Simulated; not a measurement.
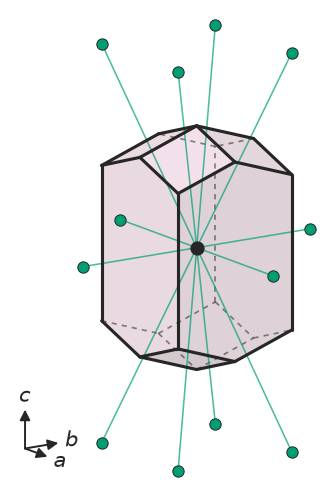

The Wigner–Seitz cell of the crystal's lattice, with lines to the lattice points that define its faces. Crystal: AcCl₂, the geometry relaxed at fixed volume with DFT PBEsol, scalar-relativistic, plane waves, PAW; the starting structure was generated, so it need not be a known form of this composition. The drawing is computed from the coordinates (standard cell, symmetry found to 0.002 Å).

a = 3.711 Å, b = 3.711 Å, c = 11.160 Å, α = 90.00°, β = 90.00°, γ = 90.00°; lattice centring I.

### What is the cell's combinatorial type?

An elongated dodecahedron: 12 faces (8 with 4 edges, 4 with 6 edges), 28 edges, 18 vertices. Its volume is that of the primitive cell, 76.8 Å³.

### Which lattice vectors do the faces bisect?

| example | length (Å) | faces | edges of each | area (Å²) |
| --- | --- | --- | --- | --- |
| a | 3.71 | 4 | 6 | 18.4 |
| 1/2 a + 1/2 b + 1/2 c | 6.17 | 8 | 4 | 3.8 |

Time and hardware: the PBEsol fixed-volume relaxation behind this (3 atoms in its input) took 82 s of wall time on 4 threads (processor not recorded). The program was a development build.
